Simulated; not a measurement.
# The potential across Ni(321)

A slab of Ni(321) between vacuum on both sides (PBEsol, 14 × 12 k-points in the plane). The curve is the electrostatic potential energy of an electron, averaged over planes parallel to the surface; zero is the Fermi level.

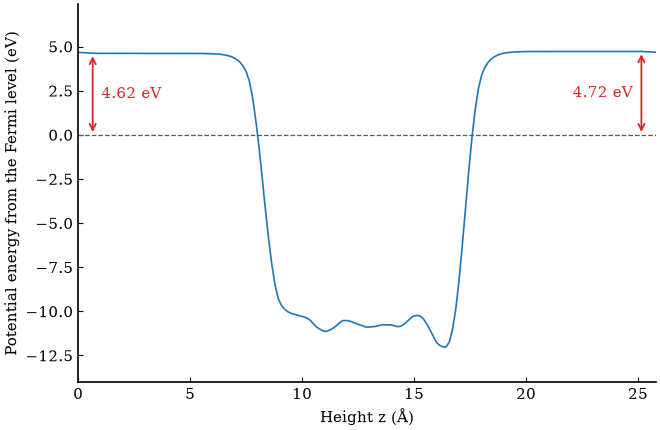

Away from the slab the potential is flat, and its height above the Fermi level is the work function: 4.72 eV on the upper face and 4.62 eV on the lower one. The difference of 0.10 eV is the step that the slab's dipole makes between its two sides. Near the atoms the curve depends on how their cores are smoothed; only its flat parts count here.

Values given without a source come from calculations.

Measured cost: 52 min on 4 threads of Arm Neoverse V1, shared host (SCF and DOS, PBEsol, spin-polarised, Ni, 20 atoms, k-mesh 14×12×1, cutoff 420 eV).
